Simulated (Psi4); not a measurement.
**Single-point calculation of C3H4F2**

System: C3H4F2.
Method: HF/6-311+G**, RHF (Psi4 1.11).

The geometry comes from this level: PBE0-D4/def2-TZVP.

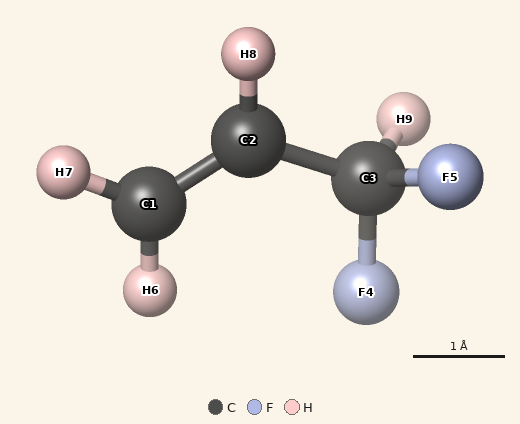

**Figure 1.** The input geometry (ball-and-stick view, seen at a tilt; atoms are numbered from 1 in the order of the input). Bond lengths as drawn: C–C 1.32 to 1.49 Å, C–F 1.35 to 1.36 Å and C–H 1.08 to 1.10 Å.

## Input file (calc.py)
```python
import psi4

psi4.set_memory(1600000000)
psi4.set_num_threads(1)
psi4.set_output_file('output.dat', False)

m = psi4.geometry("""
0 1
C     -0.521900    -0.520600    -1.183700
C      0.228000    -0.538200    -0.095400
C      0.252000     0.558900     0.913000
F     -0.462400     1.634000     0.503400
F      1.535300     0.972500     1.112300
H     -1.169700     0.318600    -1.407000
H     -0.507700    -1.345300    -1.885700
H      0.877500    -1.376400     0.137500
H     -0.142500     0.250400     1.888600
symmetry c1
""")

psi4.set_options({
    'basis': '6-311+G**',
    'scf_type': 'df',
    'guess': 'sad',
})

E, wfn = psi4.energy('hf', return_wfn=True)
print(f'total energy {E:.8f} hartree = {E * 27.211386:.5f} eV')
for k, v in sorted(psi4.core.scalar_variables().items()):
    print(f'{k:45s} {v:18.10f}')
```

Machine: 1 thread of Intel Xeon (Granite Rapids), 64 GiB of memory available, shared host.

Launched with:
```bash
python calc.py
```

## The program's output
```
Psi4 1.11 release

   => Loading Basis Set <=

    Name: 6-311+G**
    Role: ORBITAL
    Keyword: BASIS

         ---------------------------------------------------------
                                   SCF
                              RHF Reference
                        1 Threads,   1525 MiB Core
         ---------------------------------------------------------

  ==> Geometry <==

    Molecular point group: c1
    Full point group: C1

    Geometry (in Angstrom), charge = 0, multiplicity = 1:

       Center              X                  Y                   Z               Mass
    ------------   -----------------  -----------------  -----------------  -----------------
         C           -0.764515299834    -1.050549972847    -1.504430694892    12.000000000000
         C           -0.014615299834    -1.068149972847    -0.416130694892    12.000000000000
         C            0.009384700166     0.028950027153     0.592269305108    12.000000000000
         F           -0.705015299834     1.104050027153     0.182669305108    18.998403162730
         F            1.292684700166     0.442550027153     0.791569305108    18.998403162730
         H           -1.412315299834    -0.211349972847    -1.727730694892     1.007825032230
         H           -0.750315299834    -1.875249972847    -2.206430694892     1.007825032230
         H            0.634884700166    -1.906349972847    -0.183230694892     1.007825032230
         H           -0.385115299834    -0.279549972847     1.567869305108     1.007825032230

  Running in c1 symmetry.

  Rotational constants: A =      0.29852  B =      0.14078  C =      0.10432 [cm^-1]
  Rotational constants: A =   8949.47646  B =   4220.42885  C =   3127.41444 [MHz]
  Nuclear repulsion =  176.659445294674128

  Charge       = 0
  Multiplicity = 1
  Electrons    = 40
  Nalpha       = 20
  Nbeta        = 20

  ==> Algorithm <==

  SCF Algorithm Type is DF.
  DIIS enabled.
  MOM disabled.
  Fractional occupation disabled.
  Guess Type is SAD.
  Energy threshold   = 1.00e-06
  Density threshold  = 1.00e-06
  Integral threshold = 1.00e-12

  ==> Primary Basis <==

  Basis Set: 6-311+G**
    Blend: 6-311+G**
    Number of shells: 66
    Number of basis functions: 134
    Number of Cartesian functions: 139
    Spherical Harmonics?: true
    Max angular momentum: 2

   => Loading Basis Set <=

    Name: (6-311+G** AUX)
    Role: JKFIT
    Keyword: DF_BASIS_SCF

  ==> Integral Setup <==

  DFHelper Memory: AOs need 0.090 GiB; user supplied 1.118 GiB.
  SCF_SUBTYPE=INCORE selected. In-core MEM_DF algorithm will be used.
  Using in-core AOs.

  ==> MemDFJK: Density-Fitted J/K Matrices <==

    J tasked:                   Yes
    K tasked:                   Yes
    wK tasked:                   No
    Memory [MiB]:              1144
    Algorithm:                 Core
    Schwarz Cutoff:           1E-12
    Mask sparsity (%):       2.3725
    Fitting Condition:        1E-10

   => Auxiliary Basis Set <=

  Basis Set: (6-311+G** AUX)
    Blend: HEAVY-AUG-CC-PVTZ-JKFIT
    Number of shells: 190
    Number of basis functions: 640
    Number of Cartesian functions: 795
    Spherical Harmonics?: true
    Max angular momentum: 4

  Minimum eigenvalue in the overlap matrix is 8.7166879774E-05.
  Reciprocal condition number of the overlap matrix is 9.4997114907E-06.
    Using symmetric orthogonalization.

  ==> Pre-Iterations <==

  SCF Guess: Superposition of Atomic Densities via on-the-fly atomic UHF (no occupation information).

   -------------------------
    Irrep   Nso     Nmo
   -------------------------
     A        134     134
   -------------------------
    Total     134     134
   -------------------------

  ==> Iterations <==

                           Total Energy        Delta E     RMS |[F,P]|

   @DF-RHF iter SAD:  -314.02697815630887   -3.14027e+02   0.00000e+00
   @DF-RHF iter   1:  -314.76012009775195   -7.33142e-01   3.59821e-03 DIIS/ADIIS
   @DF-RHF iter   2:  -314.85483390584568   -9.47138e-02   1.73379e-03 DIIS/ADIIS
   @DF-RHF iter   3:  -314.87402688186086   -1.91930e-02   3.19282e-04 DIIS/ADIIS
   @DF-RHF iter   4:  -314.87516902326445   -1.14214e-03   1.16175e-04 DIIS/ADIIS
   @DF-RHF iter   5:  -314.87528587611246   -1.16853e-04   1.84660e-05 DIIS
   @DF-RHF iter   6:  -314.87529229576052   -6.41965e-06   5.72478e-06 DIIS
   @DF-RHF iter   7:  -314.87529292099350   -6.25233e-07   1.85263e-06 DIIS
   @DF-RHF iter   8:  -314.87529299607161   -7.50781e-08   8.38277e-07 DIIS
  Energy and wave function converged.

  ==> Post-Iterations <==

    Orbital Energies [Eh]
    ---------------------

    Doubly Occupied:

       1A    -26.313552     2A    -26.308528     3A    -11.415231
       4A    -11.257670     5A    -11.254369     6A     -1.664774
       7A     -1.601301     8A     -1.096423     9A     -0.962024
      10A     -0.822781    11A     -0.780203    12A     -0.762404
      13A     -0.732228    14A     -0.670503    15A     -0.639445
      16A     -0.626205    17A     -0.622244    18A     -0.567388
      19A     -0.516456    20A     -0.402580

    Virtual:

      21A      0.066482    22A      0.081112    23A      0.088727
      24A      0.101618    25A      0.112660    26A      0.118084
      27A      0.122878    28A      0.145973    29A      0.163494
      30A      0.175950    31A      0.195775    32A      0.201389
      33A      0.216879    34A      0.275594    35A      0.301341
      36A      0.306674    37A      0.343237    38A      0.349760
      39A      0.355881    40A      0.374396    41A      0.402936
      42A      0.420771    43A      0.430709    44A      0.437550
      45A      0.452586    46A      0.483117    47A      0.489953
      48A      0.536870    49A      0.569375    50A      0.628711
      51A      0.657373    52A      0.699435    53A      0.713975
      54A      0.720555    55A      0.760703    56A      0.787321
      57A      0.830060    58A      0.852842    59A      0.866809
      60A      0.904385    61A      0.918747    62A      0.965584
      63A      0.997902    64A      1.110356    65A      1.197234
      66A      1.278461    67A      1.301138    68A      1.356506
      69A      1.469570    70A      1.557599    71A      1.607963
      72A      1.656061    73A      1.670888    74A      1.679830
      75A      1.700476    76A      1.709373    77A      1.721352
      78A      1.749242    79A      1.826683    80A      1.834031
      81A      1.896859    82A      1.929890    83A      1.950338
      84A      2.032631    85A      2.058491    86A      2.108016
      87A      2.121151    88A      2.188528    89A      2.252008
      90A      2.258784    91A      2.334237    92A      2.437154
      93A      2.462096    94A      2.469532    95A      2.541255
      96A      2.621827    97A      2.754060    98A      2.813552
      99A      2.865883   100A      2.902495   101A      2.985691
     102A      3.071591   103A      3.078967   104A      3.119546
     105A      3.293824   106A      3.331335   107A      3.408329
     108A      3.496917   109A      3.711791   110A      3.905068
     111A      4.049958   112A      4.179622   113A      4.212442
     114A      4.221917   115A      4.252334   116A      4.306150
     117A      4.321966   118A      4.457733   119A      4.527640
     120A      4.617266   121A      4.743351   122A      5.247437
     123A      5.386740   124A      6.934005   125A      6.976744
     126A      6.992725   127A      7.001735   128A      7.209437
     129A      7.384881   130A     24.794308   131A     24.896437
     132A     25.446005   133A     68.745265   134A     68.787786

    Final Occupation by Irrep:
              A
    DOCC [    20 ]
    NA   [    20 ]
    NB   [    20 ]

  @DF-RHF Final Energy:  -314.87529299607161

   => Energetics <=

    Nuclear Repulsion Energy =            176.6594452946741285
    One-Electron Energy =                -785.0367478914932917
    Two-Electron Energy =                 293.5020096007475559
    Total Energy =                       -314.8752929960716074

Computation Completed

Properties will be evaluated at   0.000000,   0.000000,   0.000000 [a0]

Properties computed using the SCF density matrix

 Multipole Moments:

 ------------------------------------------------------------------------------------
     Multipole            Electronic (a.u.)      Nuclear  (a.u.)        Total (a.u.)
 ------------------------------------------------------------------------------------

 L = 1.  Multiply by 2.5417464519 to convert [e a0] to [Debye]
 Dipole X            :          1.9315156           -2.3476294           -0.4161138
 Dipole Y            :          4.5438748           -5.4643300           -0.9204552
 Dipole Z            :          3.2283444           -3.3091519           -0.0808075
 Magnitude           :                                                    1.0133698

 ------------------------------------------------------------------------------------

	total time  =          1 seconds =       0.02 minutes
```

## Standard output
```
total energy -314.87529300 hartree = -8568.19314 eV
CURRENT ENERGY                                   -314.8752929961
CURRENT REFERENCE ENERGY                         -314.8752929961
DD SOLVATION ENERGY                                 0.0000000000
HF KINETIC ENERGY                                 314.6586579089
HF POTENTIAL ENERGY                              -629.5339509049
HF TOTAL ENERGY                                  -314.8752929961
HF VIRIAL RATIO                                     2.0006884765
NUCLEAR REPULSION ENERGY                          176.6594452947
ONE-ELECTRON ENERGY                              -785.0367478915
PCM POLARIZATION ENERGY                             0.0000000000
PE ENERGY                                           0.0000000000
SCF ITERATION ENERGY                             -314.8752929961
SCF ITERATIONS                                      8.0000000000
SCF TOTAL ENERGY                                 -314.8752929961
TWO-ELECTRON ENERGY                               293.5020096007
```

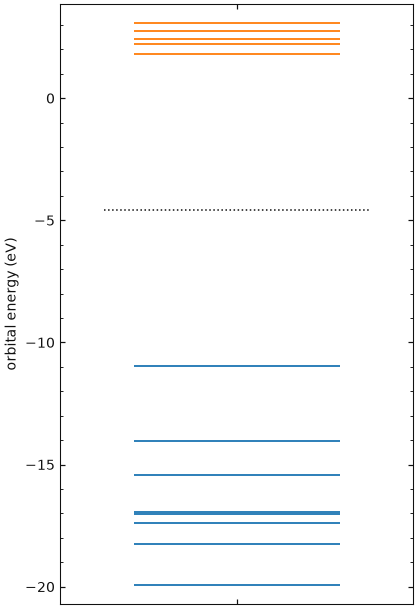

**Figure 2.** Orbital energies near the frontier; the dotted line parts filled from empty levels, and levels within 0.02 eV of each other stand side by side. Highest filled −10.95 eV, lowest empty 1.81 eV, 12.76 eV apart.

## Summary

| quantity | value |
| --- | --- |
| outcome | converged |
| total energy | −314.875293 hartree |
| basis functions | 134 |
| HOMO | −10.95 eV |
| LUMO | 1.81 eV |
| dipole moment | 2.58 D |
| wall time | 2.1 s |
| peak memory | 0.29 GiB |
